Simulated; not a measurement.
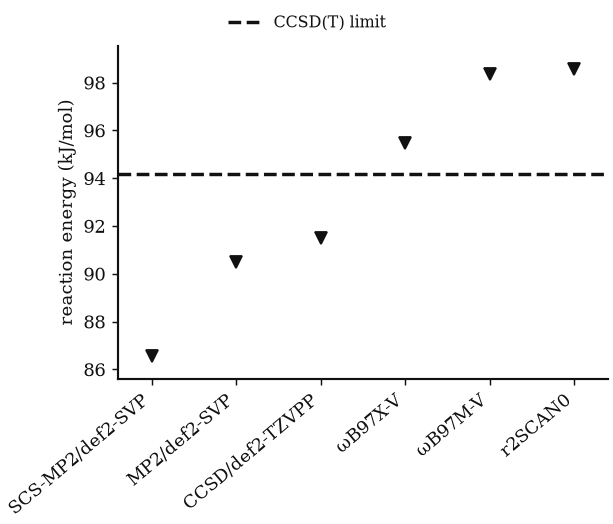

Electronic reaction energy of SiH₂OIF (O[SiH](F)I) + H₂ ([H][H]) → SiH₂IF (F[SiH2]I) + H₂O (O) (SMILES in brackets) at several levels (functionals in def2-TZVPP unless a basis is named), isolated molecules at PBE0-D4 triple-zeta geometries, minima by their frequencies, no zero-point or thermal terms. The line is frozen-core CCSD(T) at the basis limit (MP2 extrapolated from triple and quadruple zeta, plus CCSD(T) less MP2 in a smaller set). No dispersion term is added to r2SCAN0. The distance of SCS-MP2/def2-SVP, MP2/def2-SVP and CCSD/def2-TZVPP to the limit includes basis error. Core potentials past Kr.

What do zero-point energy and temperature add?

Zero-point change 13.5 kJ/mol; at 298.15 K and 1 bar the CCSD(T) limit plus thermal terms gives an enthalpy of reaction of 105.5 and a free energy of 96.5 kJ/mol (harmonic PBE0-D4 modes, ideal gas).

Give the values.

```
           level  kJ/mol  less CCSD(T) limit
SCS-MP2/def2-SVP    86.6                −7.6
    MP2/def2-SVP    90.5                −3.7
 CCSD/def2-TZVPP    91.5                −2.7
         ωB97X-V    95.5                 1.3
         ωB97M-V    98.4                 4.2
         r2SCAN0    98.6                 4.4
   CCSD(T) limit    94.2                 0.0
```

Caveats: outer-core shells are correlated without core-valence functions, which makes the correlated values less sure; spin-orbit coupling is left out, and with I it can shift these values.
